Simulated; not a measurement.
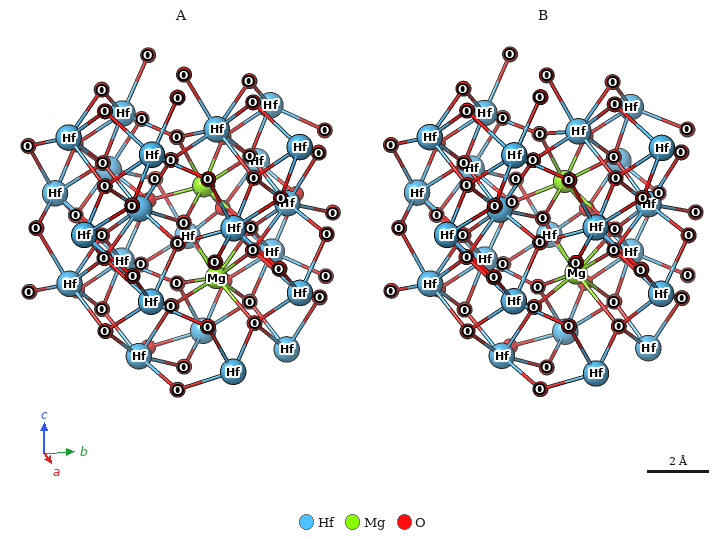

Two geometries of a defect cell of composition Hf30Mg2O64, drawn at one scale. One is the start of a relaxation, the other its converged end. Style: ball-and-stick. Shown: the atoms within 5.8 Å of the atom that moves most (axes of the cell of the calculation (origin shifted)), slightly off an axis.

Theory: DFT, PBEsol, PAW, plane waves. Settings: plane-wave cutoff 420 eV; k-point mesh 1 × 1 × 1; mesh shifted by (0.25, 0.25, 0.25); collinear spin; atoms relaxed in a fixed cell; force threshold 0.03 eV/Å; at most 80 steps.

Question: Which of the two is the end point?

Answer: Structure B is the relaxed one. Over 5 geometry steps the energy falls by 1.780 eV per cell of the calculation. Largest force component: 1.8 eV/Å at the start, 0.022 eV/Å at the end. The atom that moves furthest is an O atom (0.18 Å along [−3 −2 3]). By element the largest moves are O 0.18 Å, Mg 0.18 Å, Hf 0.10 Å. The lattice vectors keep their values. Near-neighbour distances that change, for instance: Mg–O 2.188 → 2.490 Å, Mg–O 2.135 → 2.343 Å, Mg–O 2.105 → 2.284 Å, Mg–O 2.234 → 2.398 Å. Among the angles between lasting bonds that change: Hf–O–Mg 132.4° → 124.2°, Hf–O–Hf 126.2° → 133.4°, Hf–O–Mg 123.3° → 130.4°.

Timing: the PBEsol relaxation behind this (96 atoms in its input) took 15 s (wall time) on one NVIDIA GB200 GPU, with 8 threads of Arm Neoverse V2. The command was `dft run in.yaml --threads 8 --pin off --max-ram 118750MiB --runs-dir r --events-out ev --progress --plain --backend cuda --devices 0, --max-vram 170GiB`. The host was shared, so the time is rough. The program was a development build.
